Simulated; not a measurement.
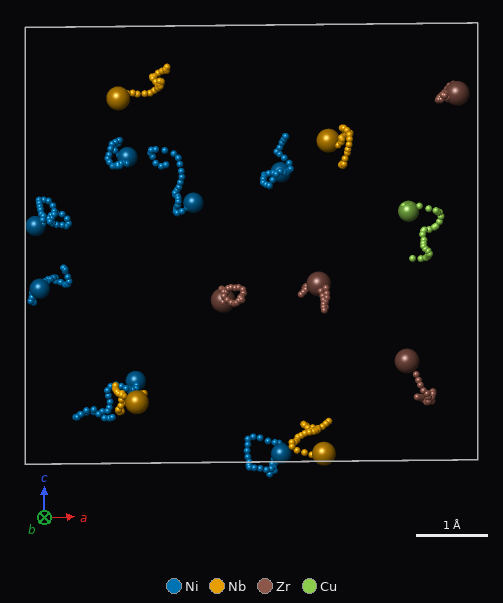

First-principles dynamics of an amorphous cell of composition Zr4Nb4CuNi7 (16 atoms in the cell), 252 fs long. It starts from the last geometry of an earlier run, with fresh velocities. Dots mark each atom's position at evenly spaced times, in the colour of its element; spheres stand at the starting positions. Seen along the b axis in the simulation cell.

The calculation used DFT PBE, scalar-relativistic, plane waves, PAW. Set-up: plane-wave cutoff 420 eV; k-point mesh 1 × 1 × 1; Fermi-Dirac smearing 0.185 eV; volume 0.96 times that of the reference cell; set temperature 2150 K; time step 3 fs.

### How do the atoms move?

In the second half of the run the atoms are, in the root-mean-square, this far from where they began (common drift taken out): Cu 0.64 Å, Ni 0.57 Å, Nb 0.48 Å, Zr 0.41 Å. Against the typical shortest distance between atoms in the first frame, about 2.3 Å these are large excursions, but over 252 fs one can't yet tell strong vibration from the start of diffusion. Over the second half the temperature averages 2057 K (spread ±311 K). The potential energy in the second half lies on average 75.1 meV per atom below the first frame. The mean pressure there is 14.7 GPa.

Limits of the set-up: the k-point mesh may be coarse for a cell with partly filled bands; the periodic images lie only 6.2 Å apart, so the values are limited by the cell's size.

Cost: 4.2 min on 2 threads of Arm Neoverse V2, on a shared host, peak memory 0.57 GiB.
